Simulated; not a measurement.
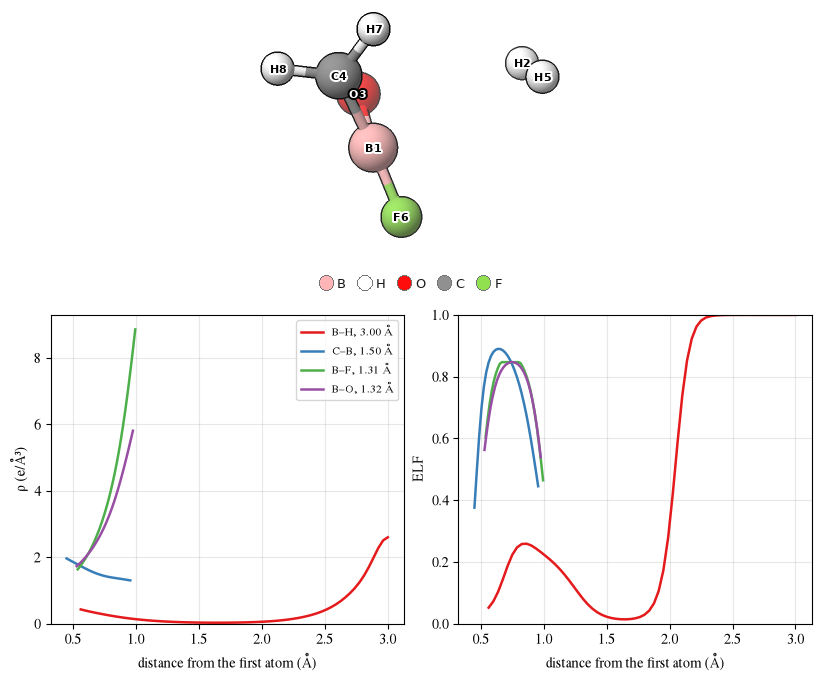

*CH2BFO···H2. Electron density and electron localisation function along straight lines between neighbouring atoms. The curves leave out the atomic cores. The structure is drawn too.*

The product side of a reaction path; geometry: PBE0-D4/def2-TZVP.

All numbers below come from an electronic-structure code, RKS PBE0-D4/def2-TZVPP.

```xyz
8

B    -0.2148   -0.6467    0.7468
H     0.6724   -0.5176   -2.1177
O    -1.2673   -0.1600    0.1062
C    -0.3070    0.8504    0.7382
H     1.4115   -0.5839   -2.0323
F     0.2899   -1.8173    1.0282
H     0.1926    1.4612   -0.0081
H    -0.7774    1.4139    1.5386
```

What kind of bonding do the profiles show?

B1···H2 (3.00 Å): the density falls to about 0.03 e/Å³ on the way; the ELF dips to about 0 between them: a weak contact between the two molecules.
C–B (1.50 Å): ρ is about 1.4 e/Å³ halfway; the ELF peaks at about 0.90 between the atoms, as expected for a covalent bond.
B–F (1.31 Å): the density is about 2.3 e/Å³ at the midpoint; the ELF peaks at about 0.85 between the atoms; a polar covalent bond.
B–O (1.32 Å): the density is about 2.3 e/Å³ at the midpoint; the ELF peaks at about 0.85 between the atoms, as expected for a polar covalent bond.

The PBE0-D4/def2-TZVPP run behind this (8 atoms in its input) needed 1.4 s (wall time) on 2 threads of Intel Xeon Platinum 8488C. The command was `dft run in.yaml --threads 2 --pin off --events-out ev --progress --plain --max-ram 4352MiB`. The host was shared, so the time is rough. The program was a development build.
